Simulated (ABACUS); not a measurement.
Run report: Ta3Au2AsO13, band-structure run (part 2 of 3)

The same run, continued: Ta3Au2AsO13 (R3m, 19 atoms in the cell); Kohn-Sham DFT of a periodic cell, BLYP, PseudoDojo NC SR 0.5 PBE standard, no spin polarisation (ABACUS 3.10.1); cutoff 1142.88 eV, 3×3×3 k-mesh, fermi-dirac of 0.05 eV. The structure was built on a prototype by a generator; it need not be a known phase.

Geometry of the input (Å; fractional positions):
```
5.2424  3.0267  4.1427
-5.2424  3.0267  4.1427
0.0000  -6.0534  4.1427
Ta 0.2311  0.5723  0.2311
Ta 0.2311  0.2311  0.5723
Ta 0.5723  0.2311  0.2311
As 0.5588  0.5588  0.5588
Au 0.9656  0.9656  0.9656
Au 0.7511  0.7511  0.7510
O  0.4088  0.6676  0.4088
O  0.4088  0.4088  0.6676
O  0.6676  0.4088  0.4088
O  0.4973  0.0131  0.3602
O  0.3602  0.4973  0.0131
O  0.0131  0.3602  0.4973
O  0.3602  0.0131  0.4973
O  0.0131  0.4973  0.3602
O  0.4973  0.3602  0.0131
O  0.1096  0.7481  0.1096
O  0.1096  0.1096  0.7481
O  0.7481  0.1096  0.1096
O  0.3084  0.3084  0.3084
```

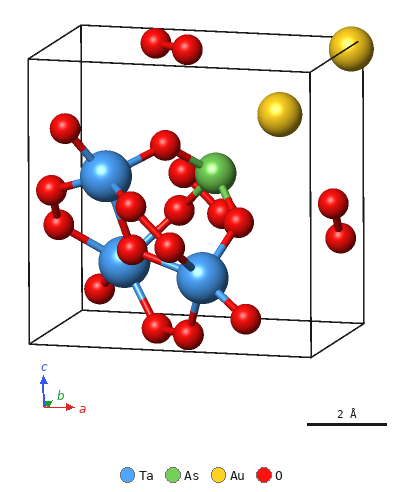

*The input geometry (ball-and-stick view of the cell of the calculation, seen slightly off an axis).*

The program's output, continued
```
           k-point number in this process = 2
       minimum distributed K point number = 1

[... K-POINTS CARTESIAN COORDINATES: 2 rows ...]

[... K-POINTS DIRECT COORDINATES: 2 rows ...]

 SETUP PLANE WAVES FOR WAVE FUNCTIONS
     energy cutoff for wavefunc (unit:Ry) = 84
              fft grid for wave functions = [ 81, 81, 81 ]
                    number of plane waves = 36479
                         number of sticks = 1333

 PARALLEL PW FOR WAVE FUNCTIONS
     PROC   COLUMNS(POT)             PW
        1           1333          36479
 --------------- sum -------------------
        1           1333          36479

 SETUP NONLOCAL PSEUDOPOTENTIALS IN PLANE WAVE BASIS
 Ta non-local projectors:
 projector 1 L=0
 projector 2 L=0
 projector 3 L=1
 projector 4 L=1
 projector 5 L=2
 projector 6 L=2
 projector 7 L=3
 projector 8 L=3
 As non-local projectors:
 projector 1 L=0
 projector 2 L=0
 projector 3 L=1
 projector 4 L=1
 projector 5 L=2
 projector 6 L=2
 Au non-local projectors:
 projector 1 L=0
 projector 2 L=0
 projector 3 L=1
 projector 4 L=1
 projector 5 L=2
 projector 6 L=2
 projector 7 L=3
 O non-local projectors:
 projector 1 L=0
 projector 2 L=0
 projector 3 L=1
 projector 4 L=1
 projector 5 L=2
      TOTAL NUMBER OF NONLOCAL PROJECTORS = 333

 Init Non-Local PseudoPotential table :
 Init Non-Local-Pseudopotential done.

                                     npwx = 34661

 Make real space PAO into reciprocal space.
       max mesh points in Pseudopotential = 701
     dq(describe PAO in reciprocal space) = 0.01
                                    max q = 1104

 number of pseudo atomic orbitals for Ta is 4
WARNING: norm of atomic wavefunction # 3 of atomic type Ta is 0.99842, renormalized
WARNING: norm of atomic wavefunction # 4 of atomic type Ta is 0.994991, renormalized

 number of pseudo atomic orbitals for As is 3
WARNING: norm of atomic wavefunction # 2 of atomic type As is 0.999979, renormalized
WARNING: norm of atomic wavefunction # 3 of atomic type As is 0.998412, renormalized

 number of pseudo atomic orbitals for Au is 4
WARNING: norm of atomic wavefunction # 3 of atomic type Au is 0.999933, renormalized
WARNING: norm of atomic wavefunction # 4 of atomic type Au is 0.997789, renormalized

 number of pseudo atomic orbitals for O is 2
WARNING: norm of atomic wavefunction # 2 of atomic type O is 0.999977, renormalized

 -------------------------------------------
 SELF-CONSISTENT
 -------------------------------------------

                                 init_chg = atomic

 PW ALGORITHM --------------- ION=   1  ELEC=   1--------------------------------

 Density error is 6.18914319037
                          Error Threshold = 0.01
----------------------------------------------------------
     Energy           Rydberg                 eV
----------------------------------------------------------
 E_KohnSham     -1620.6260954897     -22049.7492261519
 E_Harris       -1618.7526246496     -22024.2593476894
 E_Fermi        0.3438658937         4.6785355017
----------------------------------------------------------

 PW ALGORITHM --------------- ION=   1  ELEC=   2--------------------------------

 Density error is 14.0461931356
                          Error Threshold = 0.00364067246493
----------------------------------------------------------
     Energy           Rydberg                 eV
----------------------------------------------------------
 E_KohnSham     -1620.3938146976     -22046.5888838429
 E_Harris       -1615.8373358190     -21984.5948082777
 E_Fermi        0.3484094124         4.7403532455
----------------------------------------------------------

 PW ALGORITHM --------------- ION=   1  ELEC=   3--------------------------------

 Density error is 0.978482448132
                          Error Threshold = 0.00364067246493
----------------------------------------------------------
     Energy           Rydberg                 eV
----------------------------------------------------------
 E_KohnSham     -1623.2472683605     -22085.4121126381
 E_Harris       -1624.1356404915     -22097.4990355637
 E_Fermi        0.2842119769         3.8669023251
----------------------------------------------------------

 PW ALGORITHM --------------- ION=   1  ELEC=   4--------------------------------

 Density error is 0.138123532493
                          Error Threshold = 0.000575577910666
----------------------------------------------------------
     Energy           Rydberg                 eV
----------------------------------------------------------
 E_KohnSham     -1623.2996280897     -22086.1245033014
 E_Harris       -1625.0730615047     -22110.2533027682
 E_Fermi        0.2957480902         4.0238591990
----------------------------------------------------------

 PW ALGORITHM --------------- ION=   1  ELEC=   5--------------------------------

 Density error is 0.00883081684789
                          Error Threshold = 8.12491367608e-05
----------------------------------------------------------
     Energy           Rydberg                 eV
----------------------------------------------------------
 E_KohnSham     -1623.3153201357     -22086.3380045392
 E_Harris       -1623.4520834856     -22088.1987653753
 E_Fermi        0.2949152201         4.0125274206
----------------------------------------------------------

 PW ALGORITHM --------------- ION=   1  ELEC=   6--------------------------------

 Density error is 0.00285266290852
                          Error Threshold = 5.19459814582e-06
----------------------------------------------------------
     Energy           Rydberg                 eV
----------------------------------------------------------
 E_KohnSham     -1623.3171353579     -22086.3627019052
 E_Harris       -1622.7379171480     -22078.4820338646
 E_Fermi        0.2951357427         4.0155277847
----------------------------------------------------------

 PW ALGORITHM --------------- ION=   1  ELEC=   7--------------------------------

 Density error is 0.000523390517721
                          Error Threshold = 1.67803700501e-06
----------------------------------------------------------
     Energy           Rydberg                 eV
----------------------------------------------------------
 E_KohnSham     -1623.3174218737     -22086.3666001524
 E_Harris       -1623.3176032075     -22086.3690673257
 E_Fermi        0.2969624410         4.0403812892
----------------------------------------------------------

 PW ALGORITHM --------------- ION=   1  ELEC=   8--------------------------------

 Density error is 3.76359608182e-05
                          Error Threshold = 3.0787677513e-07
----------------------------------------------------------
     Energy           Rydberg                 eV
----------------------------------------------------------
 E_KohnSham     -1623.3175283278     -22086.3680485349
 E_Harris       -1623.3148752603     -22086.3319516994
 E_Fermi        0.2960927963         4.0285491658
----------------------------------------------------------

 PW ALGORITHM --------------- ION=   1  ELEC=   9--------------------------------

 Density error is 6.78050244195e-06
                          Error Threshold = 2.21388004813e-08
----------------------------------------------------------
     Energy           Rydberg                 eV
----------------------------------------------------------
 E_KohnSham     -1623.3175359739     -22086.3681525649
 E_Harris       -1623.3039267823     -22086.1829900145
 E_Fermi        0.2962972994         4.0313315733
----------------------------------------------------------

 PW ALGORITHM --------------- ION=   1  ELEC=  10--------------------------------

 Density error is 1.08454582654e-06
                          Error Threshold = 3.98853084821e-09
----------------------------------------------------------
     Energy           Rydberg                 eV
----------------------------------------------------------
 E_KohnSham     -1623.3175376587     -22086.3681754883
 E_Harris       -1623.3079016258     -22086.2370705338
 E_Fermi        0.2963377096         4.0318813823
----------------------------------------------------------

 PW ALGORITHM --------------- ION=   1  ELEC=  11--------------------------------

 Density error is 1.85079532747e-07
                          Error Threshold = 6.37968133257e-10
----------------------------------------------------------
     Energy           Rydberg                 eV
----------------------------------------------------------
 E_KohnSham     -1623.3175379360     -22086.3681792614
 E_Harris       -1623.3193916162     -22086.3933998743
 E_Fermi        0.2963686996         4.0323030234
----------------------------------------------------------

 PW ALGORITHM --------------- ION=   1  ELEC=  12--------------------------------

 Density error is 1.41945344298e-08
                          Error Threshold = 1.08870313381e-10
----------------------------------------------------------
     Energy           Rydberg                 eV
----------------------------------------------------------
 E_KohnSham     -1623.3175379891     -22086.3681799838
 E_Harris       -1623.3162271757     -22086.3503454522
 E_Fermi        0.2963628861         4.0322239266
----------------------------------------------------------

 PW ALGORITHM --------------- ION=   1  ELEC=  13--------------------------------

 Density error is 1.19959248474e-08
                          Error Threshold = 8.34972613515e-12
----------------------------------------------------------
     Energy           Rydberg                 eV
----------------------------------------------------------
 E_KohnSham     -1623.3175379937     -22086.3681800452
 E_Harris       -1623.3170036663     -22086.3609101485
 E_Fermi        0.2963660284         4.0322666797
----------------------------------------------------------

 PW ALGORITHM --------------- ION=   1  ELEC=  14--------------------------------

 Density error is 2.36674775893e-09
                          Error Threshold = 7.05642638082e-12
----------------------------------------------------------
     Energy           Rydberg                 eV
----------------------------------------------------------
 E_KohnSham     -1623.3175379961     -22086.3681800787
 E_KS(sigma->0) -1623.3175371629     -22086.3681687421
 E_Harris       -1623.3174457647     -22086.3669252061
 E_band         -195.8490561332      -2664.6631113335
 E_one_elec     -1267.3922917281     -17243.7567687801
 E_Hartree      677.7679779737       9221.5064223812
 E_xc           -346.0428220084      -4708.1541313147
 E_Ewald        -687.6504005669      -9355.9636796919
 E_entropy(-TS) -0.0000016664        -0.0000226732
 E_descf        0.0000000000         0.0000000000
 E_exx          0.0000000000         0.0000000000
 E_Fermi        0.2963669384         4.0322790608
----------------------------------------------------------

 charge density convergence is achieved
 final etot is -22086.36818 eV
 EFERMI = 4.0322790608 eV
```

Time and hardware: the BLYP band structure behind this (19 atoms in its input) took 6.7 min on 8 MPI ranks of Intel Xeon Platinum 8375C (Ice Lake). The command was `OMP_NUM_THREADS=1 mpirun -np 8 abacus > log`. The host was shared, so the time is rough.
